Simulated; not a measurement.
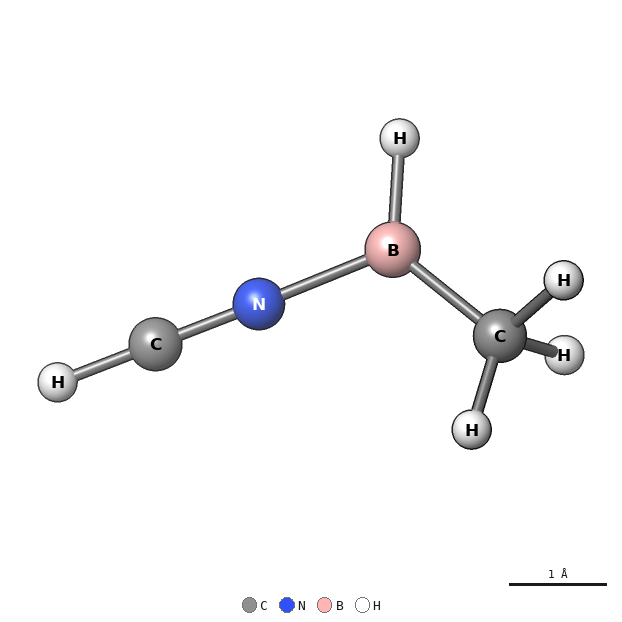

The structure as it stands in the input.

Input:

```yaml
crystal:
  periodic: [false, false, false]
  atoms:
    - {symbol: C, position_ang: [-1.701047, 0.254672, 1.572413]}
    - {symbol: N, position_ang: [-0.725955, 0.310250, 0.947551]}
    - {symbol: B, position_ang: [0.551628, 0.400309, 0.149269]}
    - {symbol: C, position_ang: [0.737605, -0.483069, -1.083105]}
    - {symbol: H, position_ang: [-2.625542, 0.203476, 2.164641]}
    - {symbol: H, position_ang: [1.300067, 1.241098, 0.591295]}
    - {symbol: H, position_ang: [1.791451, -0.832997, -1.155634]}
    - {symbol: H, position_ang: [0.647446, 0.219813, -1.955031]}
    - {symbol: H, position_ang: [0.024347, -1.313552, -1.231399]}
basis:
  gaussian: {orbitals: def2-TZVP}
total_charge: 1
hamiltonian: {xc: pbe0, dispersion: d4}
relax: {f_tol: 0.005, max_steps: 200}
```

Command:

```sh
dft run in.yaml --threads 2 --pin off --events-out ev --progress --plain --max-ram 4352MiB
```

Result (its end):

```
mean field -4309.68500076 eV, -158.3780025683 hartree, gradient 2.3e-5 eV, S^2 0.000000; 1 other end points of the search recorded, 0 dependent functions left out
the calculation of the forces begins
reference -4309.68503049 eV, -158.3780036612 hartree; 14, 14 occupied and 140, 140 virtual orbitals, 904 factors
Total energy: -4309.77250408 eV, -158.3812182563 hartree
Atom 0 at    -1.687052     0.258586     1.541407 Å, force    -0.001750     0.002100    -0.001693 eV/Å
Atom 1 at    -0.725438     0.313390     0.936339 Å, force     0.004781    -0.003023     0.000447 eV/Å
Atom 2 at     0.568540     0.396896     0.158120 Å, force    -0.001870    -0.000219     0.000883 eV/Å
Atom 3 at     0.737844    -0.476139    -1.072782 Å, force    -0.000534     0.001469     0.001235 eV/Å
Atom 4 at    -2.599683     0.207580     2.115785 Å, force     0.000172    -0.000120     0.000198 eV/Å
Atom 5 at     1.302293     1.207568     0.616665 Å, force    -0.000638     0.000289    -0.000295 eV/Å
Atom 6 at     1.775612    -0.803229    -1.182712 Å, force    -0.000052    -0.000035    -0.000381 eV/Å
Atom 7 at     0.578752     0.207565    -1.927954 Å, force    -0.000021    -0.000448    -0.000219 eV/Å
Atom 8 at     0.049131    -1.312217    -1.184868 Å, force    -0.000086    -0.000013    -0.000175 eV/Å
Dipole moment:    -0.656478     0.077524     0.515280 e Å
```

Run time: a run of the PBE0-D4/def2-TZVP calculation behind this (9 atoms in its input) needed 46 s (wall time) on 2 threads of Intel Xeon Platinum 8175M. The host was shared, and the program was a development build.
